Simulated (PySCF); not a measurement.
# Run report: CH3B, frequency calculation

System: CH3B.
Method: RKS PBE0-D4/def2-TZVP, density fitting (PySCF 2.14.0).

The geometry comes from this level: PBE0-D4/def2-TZVP.

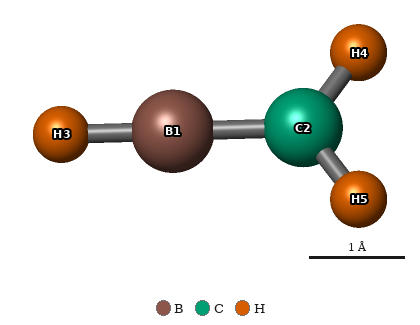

**Figure 1.** The input geometry (ball-and-stick view, seen at a tilt; atoms are numbered from 1 in the order of the input).

## Summary

```csv
quantity,value
outcome,converged
total energy,−1758.2270 eV
hardware,"4 threads of Arm Neoverse V1, 23 GiB of memory available, shared host"
wall time,20 s (CPU time 70 s)
peak memory,1.1 GiB
```

## Input
```python
import json, numpy as np
from pyscf import gto, scf, dft, mp, cc
EV, BOHR = 27.211386245988, 0.529177210903
mol = gto.M(atom="""
B -0.722051 0.420136 -0.599951
C -0.397833 -0.781615 -1.182036
H -1.000006 1.448011 -0.102333
H -0.866947 -1.132379 -2.096725
H 0.346512 -1.452096 -0.762419
""", basis="def2-tzvp", charge=0, spin=0, max_memory=8670, verbose=0)
def mean_field(mol, dm=None):
    mf = dft.RKS(mol, xc="pbe0").density_fit()
    mf.conv_tol = 1e-9; mf.grids.level = 4
    mf.kernel(dm0=dm)
    if not mf.converged: mf = mf.newton().run(mf.mo_coeff, mf.mo_occ)
    assert mf.converged
    return mf
def d4(mol):
    from pyscf.dispersion.dftd4 import DFTD4Dispersion
    real = gto.M(atom=[(mol.atom_pure_symbol(i), mol.atom_coord(i)) for i in range(5)], unit='B', charge=mol.charge, spin=None, basis='def2-svp', verbose=0)
    r = DFTD4Dispersion(real, xc="pbe0", atm=True).get_dispersion(grad=True); return r["energy"], r["gradient"]
def energy_and_gradient(mol, dm=None):
    mf = mean_field(mol, dm); e, g = d4(mol)
    return mf, (mf.e_tot + e) * EV, (mf.nuc_grad_method().kernel()[:5] + g) * EV / BOHR
out = {}
from pyscf.hessian import thermo
mf = mean_field(mol); n = mol.natm; h = mf.Hessian().kernel(); x0 = mol.atom_coords()
for i in range(n):
    for a in range(3):
        g = []
        for s in (1, -1):
            x = x0.copy(); x[i, a] += s * 0.005; g.append(d4(mol.set_geom_(x, unit='B', inplace=False))[1])
        h[i, :, a, :] += (g[0] - g[1]) / 0.01
for i in range(n): h[i, i] -= h[i].sum(0)  # translational sum rule: the analytic Hessian lacks the grid's response
w = thermo.harmonic_analysis(mol, h, imaginary_freq=False)['freq_wavenumber']; r = w[w > 0] * 1.239842e-4; T = [298.15, 498.15, 698.15, 898.15]
print("Vibrations: " + " ".join(f"{a:.2f}" for a in w) + f" cm⁻¹, zero-point energy {r.sum() / 2:.6f} eV")
A = [r.sum() / 2 + 8.617333e-5 * t * np.log(1 - np.exp(-r / 8.617333e-5 / t)).sum() for t in T]
out.update(energy=(mf.e_tot + d4(mol)[0]) * EV, converged=True, hessian=(h.transpose(0, 2, 1, 3).reshape(3 * n, -1) * EV / BOHR**2).round(5).tolist(), temperatures=T, free_energy=A)
out['s2'] = mf.spin_square()[0]; out['nelec'] = mol.nelec
print(f"Total energy {out['energy']:.6f} eV, <S^2> {out['s2']:.4f}")
json.dump(out, open("out.json", "w"), default=float)
```

Run as:
```bash
OMP_NUM_THREADS=4 python run.py
```

## Output
```
Vibrations: 400.18 655.17 732.20 911.23 1270.50 1521.02 2834.45 3157.48 3225.49 cm⁻¹, zero-point energy 0.911761 eV
Total energy -1758.227042 eV, <S^2> 0.0000
```

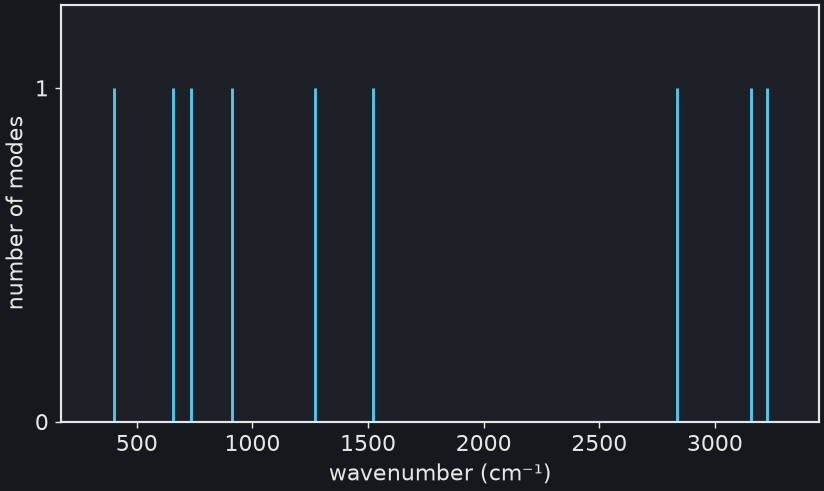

**Figure 2.** Harmonic vibrational wavenumbers from the force constants; neighbouring modes closer than 13 cm⁻¹ are counted in one stick. 9 modes from 400 to 3225 cm⁻¹, none imaginary.
